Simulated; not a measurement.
# Dielectric function and optical constants of BS4N (model structure)

What colour and refractive index does BS4N (model structure) have at this level of theory? The cell was made here by substitution or stacking, whether or not such a phase is known. It was built so: All O replaced by S and P replaced by N in the I-4 structure of BPO4.

Method: DFT, PBE, plane-wave PAW, default files, scalar-relativistic, independent-particle optical response without local fields.

**1. The structure**

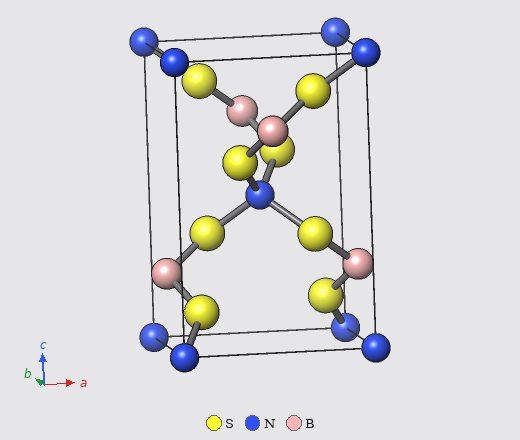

Start, viewed slightly off an axis; sulfur yellow, nitrogen blue, boron pink. This picture shows the conventional cell, with its axes. Bonds to atoms that aren't drawn are left out. Some periodic images of atoms are drawn too.

**2. Relaxation**

Spectra hang on bond lengths, so the cell is first brought to its minimum.

This step: DFT, PBE, plane-wave PAW, default files, scalar-relativistic, relaxation.

The input, input.yaml:

```yaml
crystal:
  lattice:
    - [-2.68012747, 2.68012747, 4.10804396]
    - [2.68012747, -2.68012747, 4.10804396]
    - [2.68012747, 2.68012747, -4.10804396]
  atoms:
    - { symbol: S, position: [0.007, 0.609, 0.878] }
    - { symbol: S, position: [0.871, 0.993, 0.602] }
    - { symbol: S, position: [0.731, 0.129, 0.122] }
    - { symbol: S, position: [0.391, 0.269, 0.398] }
    - { symbol: "N", position: [0.0, 0.0, 0.0] }
    - { symbol: B, position: [0.75, 0.25, 0.5] }
kpoints:
  mp_grid: { grid: [6, 6, 6] }
scf:
  occupations: { method: fermi_dirac, width: 0.05 }
hamiltonian:
  xc: pbe
  pseudopotentials: { kind: paw }
output:
  forces: true
  stress: true
relax:
  f_tol: 0.02
  max_steps: 50
  cell: {}
```

On the command line:

```console
$ dft run input.yaml --threads 2 --pin off --max-ram 5120MiB --backend cpu --events-out ev --progress --plain --runs-dir out
```

Numbers of over 12 decimals in the logs are rounded to 6 here.

Output:

```text
Engine: dft, aarch64-unknown-linux-gnu
Pseudopotentials: kind: paw
Pseudopotential: S, paw, valence charge 6, recommended cutoff 420 eV (normal), S.paw
Pseudopotential: N, paw, valence charge 5, recommended cutoff 420 eV (normal), N.paw
Pseudopotential: B, paw, valence charge 3, recommended cutoff 420 eV (normal), B.paw
Functional definition: PBE
  parameter kappa = 0.804
  parameter beta = 0.066725
  exchange = pbe_x(kappa = kappa, mu = beta*pi^2/3)
  correlation = pbe_c(beta = beta)
Crystal: 6 atoms, lattice volume = 118.034 Å³
Basis set: ecut = 420 eV, 2301 PW (Γ), exchange–correlation on 80×80×80 points (8 copies of the dense FFT grid, shifted against one another)
Bands: 22, of which v1, the nominal top of the filled ones, is band 16 counted from 1 (15 counted from 0)
Symmetry: 4 space group operations
Space group: I-4 (ITA 82), of the structure as read, at distance tolerance 4.9e-5 Å
k-points: 36 of 216 (time reversal used)
Non-local potential: S, projectors of the file, l = 0: 2, l = 1: 2, l = 2: 2
Non-local potential: N, projectors of the file, l = 0: 2, l = 1: 2, l = 2: 1
Non-local potential: B, projectors of the file, l = 0: 2, l = 1: 2, l = 2: 1
PAW form: soft (Blöchl's): semilocal exchange-correlation on the pseudo side does not see the compensation charge
PAW one-centre angular grid: S, 110 points (default); XC on 64 Gauss nodes
PAW one-centre angular grid: N, 110 points (default); XC on 64 Gauss nodes
PAW one-centre angular grid: B, 110 points (default); XC on 64 Gauss nodes
Initial density: superposition of atomic densities (neutral atoms: chi_scale 0, normalization atom), corrected by the library's trained network
Initial wavefunctions: pseudopotential atomic-orbital guess
Functional: x = pbe(κ = 0.804, μ = 0.219515), c = pbe(β = 0.066725)
SCF iter   1: F=—  HF=-4143.813163 eV  |F-HF|=—  |Δ(HF+E_count)|=         —  Δρ=8.23e-3  dr2=7.73e-2  ethr=1.77e-3  ⟨swp⟩=7.0  Hψ=4781  notcnv=0
preconditioner: auto → none  [insulator: Δε(μ)=0.144 eV  Ē_g=10.361 eV  σ=0.050 eV  W_gap=0.57  n_scr=14 (ndim 8)  ℏωp=19.3 eV  f_vac=0.069  D(μ)=0.11/eV (n_scr^D=0)  ε∞_Penn≈4.5]
SCF iter   2: F=—  HF=-4143.797628 eV  |F-HF|=—  |Δ(HF+E_count)|=   1.55e-2  Δρ=4.06e-3  dr2=2.65e-2  ethr=2.42e-4  ⟨swp⟩=3.7  Hψ=1816  notcnv=0  defer=37
SCF iter   3: F=—  HF=-4143.794553 eV  |F-HF|=—  |Δ(HF+E_count)|=   3.07e-3  Δρ=2.83e-3  dr2=1.19e-2  ethr=8.28e-5  ⟨swp⟩=3.5  Hψ=1536  notcnv=0  defer=37
SCF iter   4: F=—  HF=-4143.793748 eV  |F-HF|=—  |Δ(HF+E_count)|=   8.05e-4  Δρ=1.64e-3  dr2=3.35e-3  ethr=3.70e-5  ⟨swp⟩=2.0  Hψ=1267  notcnv=0  defer=37
SCF iter   5: F=—  HF=-4143.793306 eV  |F-HF|=—  |Δ(HF+E_count)|=   4.42e-4  Δρ=6.59e-4  dr2=4.99e-4  ethr=1.05e-5  ⟨swp⟩=2.0  Hψ=1076  notcnv=0  defer=37
SCF iter   6: F=—  HF=-4143.793301 eV  |F-HF|=—  |Δ(HF+E_count)|=   4.69e-6  Δρ=1.50e-4  dr2=2.07e-5  ethr=1.56e-6  ⟨swp⟩=2.7  Hψ=1259  notcnv=0  defer=37
SCF iter   7: F=—  HF=-4143.793297 eV  |F-HF|=—  |Δ(HF+E_count)|=   4.30e-6  Δρ=1.66e-5  dr2=1.80e-7  ethr=6.48e-8  ⟨swp⟩=2.6  Hψ=1395  notcnv=0  defer=37
SCF iter   8: F=-4143.793297 eV  HF=-4143.793297 eV  |F-HF|=7.72e-9  |Δ(HF+E_count)|=   2.62e-7  Δρ=3.11e-6  dr2=6.84e-9  ethr=3.13e-10  ⟨swp⟩=5.0  Hψ=2965  notcnv=0
SCF 1 converged in 8 iterations: F = -4143.793297 eV  dr2 = 6.84e-9
  greatest PAW one-centre occupation: 0.875 electrons in one spin orbital (limit 2), on the S atom at site 1 (counted from 0), in its partial waves of l = 0
relax step   1: F+E_penalty+E_count = -4143.79329722 eV  Δ(F+E_penalty+E_count) = +0.000e0 eV  max|allowed force component| = 2.533e0 eV/Å  Δτ_max = 0.0000 Å  P = +7.018 GPa  Ω = 118.034 Å³  (8 SCF iters, dr2 threshold 1.00e-7 eV, accepted)
Crystal: 6 atoms, lattice volume = 110.377 Å³
Basis set: ecut = 420 eV, 2133 PW (Γ), exchange–correlation on 80×80×80 points (8 copies of the dense FFT grid, shifted against one another)
Initial density: handed on by an earlier stage of this run
Initial wavefunctions: those handed on with the density
iter 1 solved again at ethr=6.09e-4 eV; its pass at ethr=3.10e-3 eV (dr2=1.95e-1 eV) is discarded
SCF iter   1: F=—  HF=-4145.378563 eV  |F-HF|=—  |Δ(HF+E_count)|=         —  Δρ=1.89e-2  dr2=1.96e-1  ethr=6.09e-4  ⟨swp⟩=1.1  Hψ=5673  notcnv=0
preconditioner: auto → none  [insulator: Δε(μ)=0.283 eV  Ē_g=10.346 eV  σ=0.050 eV  W_gap=0.85  n_scr=14 (ndim 8)  ℏωp=20.0 eV  f_vac=0.008  D(μ)=0.05/eV (n_scr^D=0)  ε∞_Penn≈4.7]
SCF iter   2: F=—  HF=-4145.338978 eV  |F-HF|=—  |Δ(HF+E_count)|=   3.96e-2  Δρ=8.44e-3  dr2=3.41e-2  ethr=6.09e-4  ⟨swp⟩=3.0  Hψ=1462  notcnv=0
SCF iter   3: F=—  HF=-4145.336380 eV  |F-HF|=—  |Δ(HF+E_count)|=   2.60e-3  Δρ=1.59e-3  dr2=2.09e-3  ethr=1.07e-4  ⟨swp⟩=2.5  Hψ=1234  notcnv=0
SCF iter   4: F=—  HF=-4145.336101 eV  |F-HF|=—  |Δ(HF+E_count)|=   2.80e-4  Δρ=3.77e-4  dr2=8.59e-5  ethr=6.54e-6  ⟨swp⟩=2.2  Hψ=1162  notcnv=0
SCF iter   5: F=—  HF=-4145.336092 eV  |F-HF|=—  |Δ(HF+E_count)|=   8.96e-6  Δρ=7.46e-5  dr2=9.61e-6  ethr=2.69e-7  ⟨swp⟩=2.0  Hψ=1189  notcnv=0
SCF iter   6: F=-4145.336090 eV  HF=-4145.336090 eV  |F-HF|=4.96e-8  |Δ(HF+E_count)|=   1.46e-6  Δρ=2.01e-5  dr2=3.05e-7  ethr=1.87e-9  ⟨swp⟩=3.9  Hψ=3471  notcnv=0
SCF 2 converged in 6 iterations: F = -4145.336090 eV  dr2 = 3.05e-7
  greatest PAW one-centre occupation: 0.874 electrons in one spin orbital (limit 2), on the S atom at site 0 (counted from 0), in its partial waves of l = 0
relax step   2: F+E_penalty+E_count = -4145.33609008 eV  Δ(F+E_penalty+E_count) = -1.543e0 eV  max|allowed force component| = 1.045e0 eV/Å  Δτ_max = 0.1905 Å  P = +0.775 GPa  Ω = 110.377 Å³  energy of the carried Pulay correction = +4.920e-3 eV  (6 SCF iters, dr2 threshold 6.00e-7 eV, accepted)
Crystal: 6 atoms, lattice volume = 103.362 Å³
Basis set: ecut = 420 eV, 2037 PW (Γ), exchange–correlation on 80×80×80 points (8 copies of the dense FFT grid, shifted against one another)
iter 1 solved again at ethr=2.09e-4 eV; its pass at ethr=3.10e-3 eV (dr2=6.70e-2 eV) is discarded
SCF iter   1: F=—  HF=-4145.658992 eV  |F-HF|=—  |Δ(HF+E_count)|=         —  Δρ=1.17e-2  dr2=6.75e-2  ethr=2.09e-4  ⟨swp⟩=1.7  Hψ=5481  notcnv=0
preconditioner: auto → Kerker (q_TF=auto, 2.244 Å⁻¹)  [metal: Δε(μ)=0.152 eV  Ē_g=10.348 eV  σ=0.050 eV  W_gap=0.46  n_scr=14 (ndim 8)  ℏωp=20.7 eV  f_vac=0.001  D(μ)=0.15/eV (n_scr^D=0)]
SCF iter   2: F=—  HF=-4145.650731 eV  |F-HF|=—  |Δ(HF+E_count)|=   8.26e-3  Δρ=6.54e-3  dr2=2.23e-2  ethr=2.09e-4  ⟨swp⟩=1.1  Hψ=795  notcnv=0
[...]
greatest PAW one-centre occupation: 0.874 electrons in one spin orbital (limit 2), on the S atom at site 3 (counted from 0), in its partial waves of l = 0
relax step   3: F+E_penalty+E_count = -4145.64815475 eV  Δ(F+E_penalty+E_count) = -3.121e-1 eV  max|allowed force component| = 4.516e-1 eV/Å  Δτ_max = 0.1092 Å  P = -1.260 GPa  Ω = 103.362 Å³  energy of the carried Pulay correction = +9.727e-3 eV  (7 SCF iters, dr2 threshold 6.00e-7 eV, accepted)
[...]
relax step   4: F+E_penalty+E_count = -4145.69312596 eV  Δ(F+E_penalty+E_count) = -4.497e-2 eV  max|allowed force component| = 2.040e-1 eV/Å  Δτ_max = 0.0235 Å  P = -0.488 GPa  Ω = 101.637 Å³  energy of the carried Pulay correction = +1.096e-2 eV  (6 SCF iters, dr2 threshold 6.00e-7 eV, accepted)
[...]
relax step   5: F+E_penalty+E_count = -4145.70821220 eV  Δ(F+E_penalty+E_count) = -1.509e-2 eV  max|allowed force component| = 2.505e-2 eV/Å  Δτ_max = 0.0248 Å  P = -0.117 GPa  Ω = 100.646 Å³  energy of the carried Pulay correction = +1.167e-2 eV  (6 SCF iters, dr2 threshold 6.00e-7 eV, accepted)
[...]
relax step   6: F+E_penalty+E_count = -4145.70905349 eV  Δ(F+E_penalty+E_count) = -8.413e-4 eV  max|allowed force component| = 9.578e-3 eV/Å  Δτ_max = 0.0080 Å  P = +0.016 GPa  Ω = 100.207 Å³  energy of the carried Pulay correction = +1.199e-2 eV  (6 SCF iters, dr2 threshold 5.22e-8 eV, accepted)
[...]
relax step   7: F+E_penalty+E_count = -4145.70913265 eV  Δ(F+E_penalty+E_count) = -7.916e-5 eV  max|allowed force component| = 3.983e-3 eV/Å  Δτ_max = 0.0012 Å  P = +0.021 GPa  Ω = 100.167 Å³  energy of the carried Pulay correction = +1.202e-2 eV  (6 SCF iters, dr2 threshold 1.18e-8 eV, accepted)
[...]
relax step   8: F+E_penalty+E_count = -4145.70350766 eV  Δ(F+E_penalty+E_count) = +5.625e-3 eV  max|allowed force component| = 4.142e-3 eV/Å  Δτ_max = 0.0000 Å  P = -0.070 GPa  Ω = 100.167 Å³  stress off target by 7.33e-2 GPa  SCF on the basis re-selected at this cell (its energy is not comparable with the rows above)  (6 SCF iters)
[...]
relax step   9: F+E_penalty+E_count = -4145.70376319 eV  Δ(F+E_penalty+E_count) = -2.555e-4 eV  max|allowed force component| = 1.327e-3 eV/Å  Δτ_max = 0.0031 Å  P = +0.004 GPa  Ω = 99.928 Å³  energy of the carried Pulay correction = +1.772e-4 eV  (6 SCF iters, dr2 threshold 1.34e-8 eV, accepted)
iter 1 solved again at ethr=9.13e-7 eV; its pass at ethr=3.10e-3 eV (dr2=2.92e-4 eV) is discarded
SCF iter   1: F=—  HF=-4145.703565 eV  |F-HF|=—  |Δ(HF+E_count)|=         —  Δρ=7.70e-6  dr2=9.77e-9  ethr=9.13e-7  ⟨swp⟩=3.1  Hψ=6352  notcnv=0
eigensolver tolerance schedule: the retry pair's looser diagonalisation over-reported the residual by 29893.76 of it (diagonalisation noise at an unbounded share of the residual, at the tolerance the schedule requests for it); recorded, not acted on — ethr = c·dr2/N_el stays at c = 1.0e-1
preconditioner: auto → none  [insulator: Δε(μ)=0.187 eV  Ē_g=10.546 eV  σ=0.050 eV  W_gap=0.63  n_scr=14 (ndim 8)  ℏωp=21.0 eV  f_vac=0.000  D(μ)=0.10/eV (n_scr^D=0)  ε∞_Penn≈5.0]
SCF iter   2: F=—  HF=-4145.703576 eV  |F-HF|=—  |Δ(HF+E_count)|=   1.10e-5  Δρ=3.52e-6  dr2=1.69e-9  ethr=3.05e-11  ⟨swp⟩=3.5  Hψ=1865  notcnv=0
SCF iter   3: F=—  HF=-4145.703576 eV  |F-HF|=—  |Δ(HF+E_count)|=   6.27e-9  Δρ=8.42e-7  dr2=2.88e-10  ethr=5.28e-12  ⟨swp⟩=2.0  Hψ=1369  notcnv=0
iter 4 did not close the SCF: its close was put off for the readings that it lacked (scf_convergence_deferred on its scf_iter line)
SCF iter   4: F=-4145.703576 eV  HF=-4145.703576 eV  |F-HF|=2.27e-11  |Δ(HF+E_count)|=  2.67e-10  Δρ=2.52e-7  dr2=1.78e-11  ethr=1.00e-12  ⟨swp⟩=2.7  Hψ=1338  notcnv=0
iter 5 did not close the SCF: its close was put off for the readings that it lacked (scf_convergence_deferred on its scf_iter line)
SCF iter   5: F=-4145.703576 eV  HF=-4145.703576 eV  |F-HF|=1.82e-12  |Δ(HF+E_count)|=  2.64e-11  Δρ=6.19e-8  dr2=2.04e-12  ethr=1.00e-12  ⟨swp⟩=1.0  Hψ=792  notcnv=0
iter 6 did not close the SCF: its close was put off for the readings that it lacked (scf_convergence_deferred on its scf_iter line)
SCF iter   6: F=-4145.703576 eV  HF=-4145.703576 eV  |F-HF|=9.09e-13  |Δ(HF+E_count)|=  9.09e-13  Δρ=1.73e-8  dr2=9.27e-14  ethr=1.00e-12  ⟨swp⟩=1.0  Hψ=792  notcnv=0
iter 7 did not close the SCF: its close was put off for the readings that it lacked (scf_convergence_deferred on its scf_iter line)
SCF iter   7: F=-4145.703576 eV  HF=-4145.703576 eV  |F-HF|=9.09e-13  |Δ(HF+E_count)|=  1.82e-12  Δρ=4.80e-9  dr2=4.04e-14  ethr=1.00e-12  ⟨swp⟩=1.0  Hψ=792  notcnv=0
SCF iter   8: F=-4145.703576 eV  HF=-4145.703576 eV  |F-HF|=9.09e-13  |Δ(HF+E_count)|=  1.82e-12  Δρ=1.52e-9  dr2=1.14e-15  ethr=1.00e-12  ⟨swp⟩=2.0  Hψ=1880  notcnv=0
SCF 10 converged in 8 iterations: F = -4145.703576 eV  dr2 = 1.14e-15
relax step  10: F+E_penalty+E_count = -4145.70357588 eV  Δ(F+E_penalty+E_count) = +1.873e-4 eV  max|allowed force component| = 1.351e-3 eV/Å  Δτ_max = 0.0000 Å  P = +0.002 GPa  Ω = 99.928 Å³  stress off target by 2.73e-3 GPa  SCF on the basis re-selected at this cell (its energy is not comparable with the rows above)  (8 SCF iters)
basis re-selected at this cell: Δ(F+E_penalty+E_count) = +1.873e-4 eV, ΔP = -0.002 GPa vs the last step (what re-selecting the basis moved, of the pressure what is left beyond the Pulay correction that the steps carried, after the strain that the cell walked since its last selection, with what the two solves' SCF thresholds leave and, on support functions, any second-order correction that the steps lacked; it is no m [...]
SCF converged after 8 iterations
Free energy (F): -4145.703576 eV
Harris-Foulkes:  -4145.703576 eV  (|F-HF|=9.09e-13)
Internal energy: -4145.702405 eV  (E = F + TS)
E sigma→0 (E₀):  -4145.702990 eV
Entropy (-TS):   -0.001171 eV (-0.195 meV/atom)
Fermi energy:    5.563255 eV
--- Per-component energies (eV) ---
  E_band       = -44.984559
  E_kinetic    = 597.890537
  E_local      = -887.564843  (includes V_loc(G=0)·N_el)
  E_nonlocal   = 173.289135
  E_hartree    = 285.511835
  E_xc         = -476.853487
  E_vxc        = -459.231556  (∫ρ·V_xc dr)
  E_paw        = -2605.753144  (= ΣΔE_a)
  E_vpaw       = -40.391593  (= ΣTr[D̂ρ^β])
  E_aug_tail   = 0.000091  (compensation charges beyond the density's cutoff)
  E_ewald      = -1232.222530
  E_smearing   = -0.001171  (= −TS)
  E_closure    = 0.000000  (closes the sum)
  Σ components = -4145.703576   (vs F -4145.703576, Δ=0.00e0)
--- Forces (eV/Å), atoms counted from 1 ---
  atom   1  S     -0.00075156     0.00135135    -0.00043016
  atom   2  S     -0.00135135    -0.00075156     0.00043016
  atom   3  S      0.00075156    -0.00135135    -0.00043016
  atom   4  S      0.00135135     0.00075156     0.00043016
  atom   5  N     -0.00000000     0.00000000     0.00000000
  atom   6  B      0.00000000    -0.00000000     0.00000000
  max |Σ_I F_I| component: 2.57e-16 eV/Å
--- Stress (GPa, compression-positive) ---
        0.002726       0.000000      -0.000000
       -0.000000       0.002726      -0.000000
       -0.000000      -0.000000       0.000788
  P = ⅓ Tr σ = 0.0021 GPa (0.021 kbar)
--- Relaxed structure (8 steps of the walk, 8 accepted, 2 SCFs on fresh bases) ---
  F+E_penalty+E_count = -4145.70357588 eV   max|allowed force component| = 1.351e-3 eV/Å   (the final SCF, on the basis selected at the relaxed cell)
  cell:  # Å, volume = 99.9283 Å³
    - [-2.580729, 2.580729, 3.750974]
    - [2.580729, -2.580729, 3.750974]
    - [2.580729, 2.580729, -3.750974]
  atoms:
    - { symbol: S, position: [0.061585, 0.630632, 0.959117] }
    - { symbol: S, position: [0.897532, 0.938415, 0.569047] }
    - { symbol: S, position: [0.671516, 0.102468, 0.040883] }
    - { symbol: S, position: [0.369368, 0.328484, 0.430953] }
    - { symbol: N, position: [3.343831374786087e-19, -7.372100654460171e-19, -6.139643321514677e-19] }
    - { symbol: B, position: [0.750000, 0.25, 0.500000] }
```

Run time: 36 s. Hardware: 2 threads of Arm Neoverse V2, shared host; peak memory 0.39 GiB; 70 s of CPU time.

The steps of the relaxation:

```csv
step,energy less that of the first step (eV),largest force component (eV/Å),pressure (GPa),volume (Å³)
1,0.0000,2.5334,7.02,118.03
2,-1.5428,1.0454,0.77,110.38
3,-1.8549,0.4516,-1.26,103.36
4,-1.8998,0.2040,-0.49,101.64
5,-1.9149,0.0250,-0.12,100.65
6,-1.9158,0.0096,0.02,100.21
7,-1.9158,0.0040,0.02,100.17
8*,-1.9102,0.0041,-0.07,100.17
9,-1.9105,0.0013,0.00,99.93
10*,-1.9103,0.0014,0.00,99.93
```

Relaxation steps marked * repeat the geometry before them on a plane-wave basis chosen anew for their cell, so energy and pressure can jump there.

The run keeps the 4 symmetry operations that it works with, so distortions that break them were not tested.

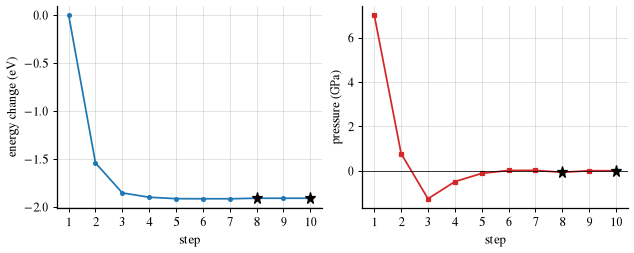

Energy and pressure along the relaxation. Stars mark steps on a basis chosen anew.

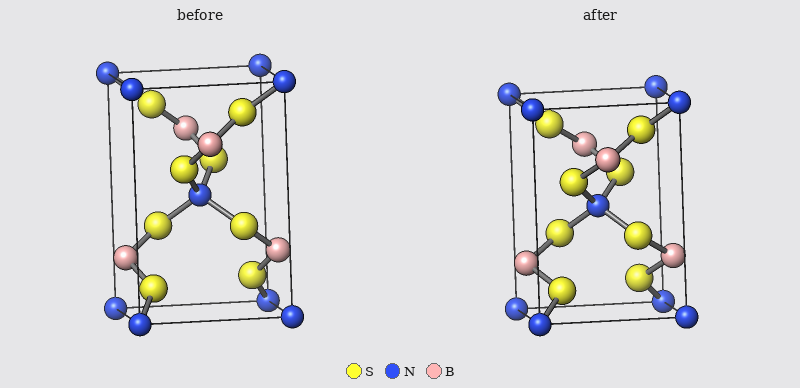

Before and after, at one scale. Bonds to atoms that aren't drawn are left out.

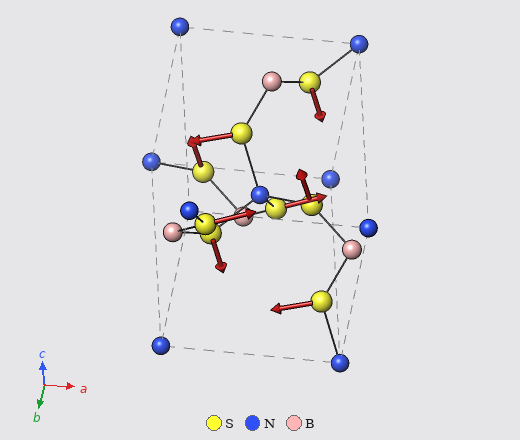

Displacements in the relaxation, exaggerated, measured against the changing cell; the longest in the cell stands for 0.32 Å. Bonds to atoms that aren't drawn are left out. Some periodic images of atoms are drawn too.

```csv
"conventional cell, symmetrised",before,after,change
a (Å),5.360,5.161,-3.7 %
b (Å),5.360,5.161,-3.7 %
c (Å),8.216,7.502,-8.7 %
volume (Å³/atom),19.67,16.65,-15.3 %
```

The atoms that moved most (Å, as changes of fractional coordinates times the final cell):

```csv
atom,dx,dy,dz,length
S1,0.124,0.294,-0.018,0.320
S2,-0.294,0.124,0.018,0.320
S3,-0.124,-0.294,-0.018,0.320
S4,0.294,-0.124,0.018,0.320
```

The relaxation ends with a largest force component of 0.0014 eV/Å and a pressure of 0.00 GPa.

(Part 1 of 2 ends here.)

[Logs are printed without paths, hosts, clocks, repeated set-up lines and the standing remarks that a program may print on its own settings, such as how far it seeks lower states.]

[Hosts, paths, dates, database ids (printed as entryN), source tags and the programs' standing remarks are cut or masked in the printed files.]
